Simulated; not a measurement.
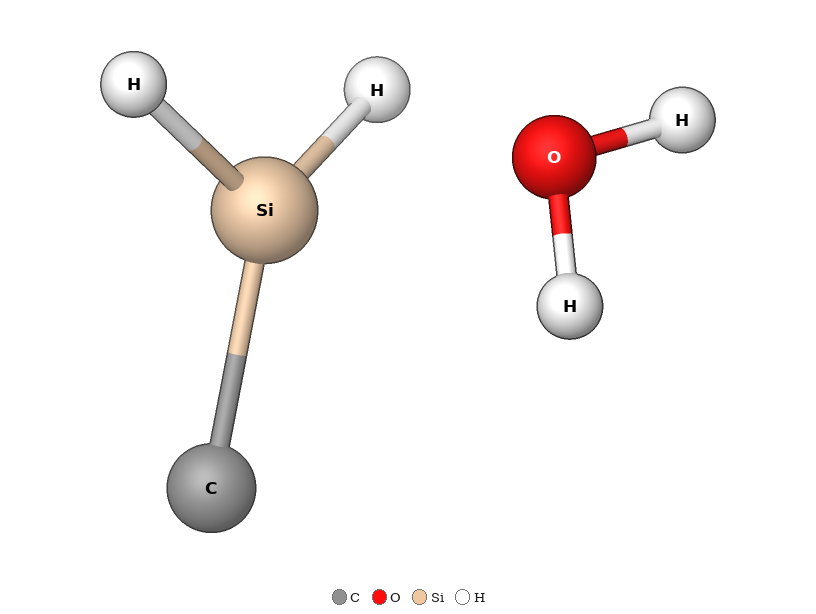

The computed structure is the end point of a PBE0-D4/def2-TZVP optimisation. No frequency run is at hand to confirm it as a minimum. Properties computed with RKS PBE0-D4/def2-TZVPP.

**Estimate the dispersion correction.**

−8.9 kJ/mol.

**What is the HOMO energy (Kohn–Sham orbital)?**

−5.81 eV.

**Estimate the HOMO–LUMO gap.**

2.67 eV.

Run time: the PBE0-D4/def2-TZVPP run behind this (7 atoms in its input) took 1.9 s of wall time on 2 threads of Arm Neoverse V1. The host was shared with other jobs. The program was a development build.
